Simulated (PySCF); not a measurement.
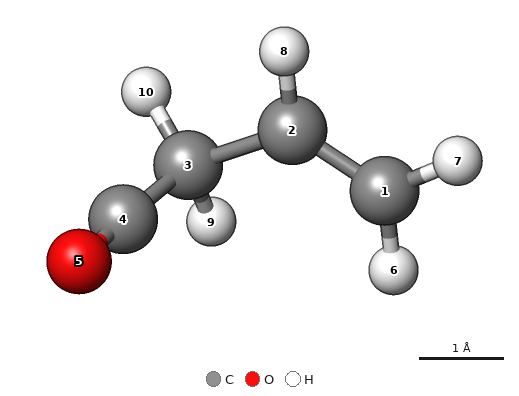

C$_{4}$H$_{5}$O (charge +1), before the relaxation. Style: ball-and-stick. Shown at a tilt.

The start comes from GFN2-xTB.

These are results of PBE0-D3(BJ)/def2-SVP geometry optimisation, gas phase in PySCF, not measurements.

```xyz
10

C    -1.1732   -0.0698   -1.0306
C    -0.4700   -0.5568   -0.0285
C     0.9927   -0.1241    0.2461
C     0.8398    0.8680    1.1928
O     0.5803    1.6560    1.9444
H    -0.8089    0.6881   -1.7056
H    -2.1615   -0.4487   -1.2364
H    -0.8518   -1.3047    0.6484
H     1.4683    0.2637   -0.6648
H     1.5932   -0.9669    0.6117
```

> Where does the relaxation end?

After 5 geometry steps the energy has fallen by 2.47 kcal/mol. The largest force component goes from 1.4 to 0.023 eV/Å. The largest move after the best rigid fit is that of O5, 0.19 Å. By element the largest moves are O 0.19 Å, H 0.09 Å, C 0.07 Å. Near-neighbour distances that change, for instance: C3–C4 1.380 → 1.432 Å, C2–C3 1.550 → 1.524 Å, C1–H6 1.078 → 1.095 Å, C1–C2 1.318 → 1.332 Å. Among the angles between lasting bonds that change: C4–C3–H10 112.6° → 107.0°, C2–C3–C4 102.6° → 107.7°, C4–C3–H9 111.3° → 106.3°.

Step by step:

| step | E − E(0), kcal/mol | largest force component, eV/Å |
| --- | --- | --- |
| 0 | 0.00 | 1.3550 |
| 1 | -2.36 | 0.2252 |
| 2 | -2.45 | 0.0761 |
| 3 | -2.46 | 0.0422 |
| 4 | -2.46 | 0.0369 |
| 5 | -2.47 | 0.0231 |

Final geometry:

```xyz
10

C    -1.1910   -0.1078   -1.0811
C    -0.4932   -0.5769   -0.0478
C     0.9325   -0.1219    0.2400
C     0.8717    0.8888    1.2526
O     0.7483    1.6776    2.0358
H    -0.7956    0.6392   -1.7769
H    -2.1986   -0.4854   -1.2768
H    -0.8966   -1.3252    0.6404
H     1.4375    0.3412   -0.6308
H     1.5938   -0.9250    0.6220
```

The end point in the same view:

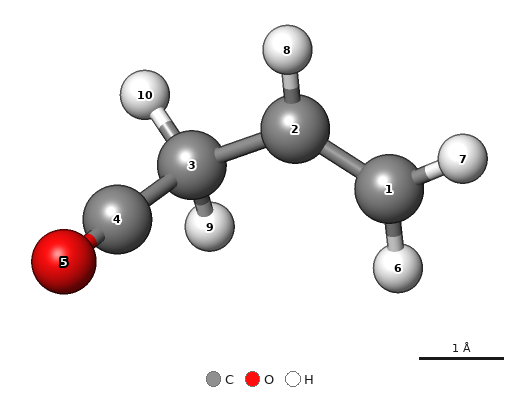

Time and hardware: the PBE0-D3(BJ)/def2-SVP geometry optimisation behind this (10 atoms in its input) took 24 s of wall time on one thread (processor not recorded).
